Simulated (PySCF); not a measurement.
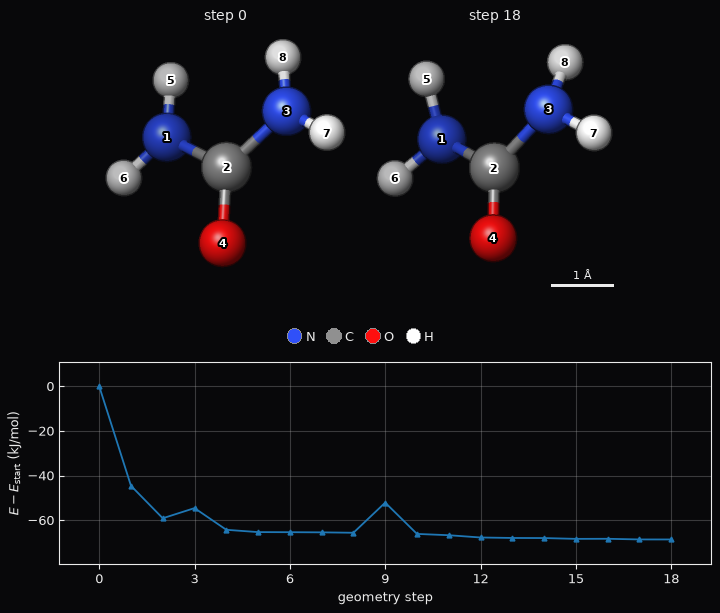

First and last geometry of a relaxation of CH$_{4}$N$_{2}$O, with the history of the run. Style: ball-and-stick. Shown at a tilt.

The start comes from MMFF94s. Its atoms were then displaced at random by about 0.03 Å.

Method: PBE0-D3(BJ)/def2-SVP geometry optimisation, gas phase (PySCF 2.14.0, density-fitted response routines). 

> What do the curves and the structures tell?

It converged. The atom that moves furthest after the best rigid fit is H5 (0.29 Å). Largest moves by element: H 0.29 Å, N 0.14 Å, O 0.09 Å, C 0.04 Å. Near-neighbour distances that change, for instance: C2–O4 1.281 → 1.212 Å, N3–H7 0.944 → 1.012 Å, N1–C2 1.436 → 1.379 Å, N3–H8 0.960 → 1.012 Å. Bond angles that change, for instance: H5–N1–H6 129.9° → 115.0°, H7–N3–H8 128.7° → 115.3°, N1–C2–O4 118.1° → 123.0°. The energy falls by 68.6 kJ/mol in 18 geometry steps.

Timing: the PBE0-D3(BJ)/def2-SVP geometry optimisation behind this (8 atoms in its input) took 27 s (wall time) on one thread of Arm Neoverse V1, with a peak memory of 0.32 GiB. The host was shared with other jobs.
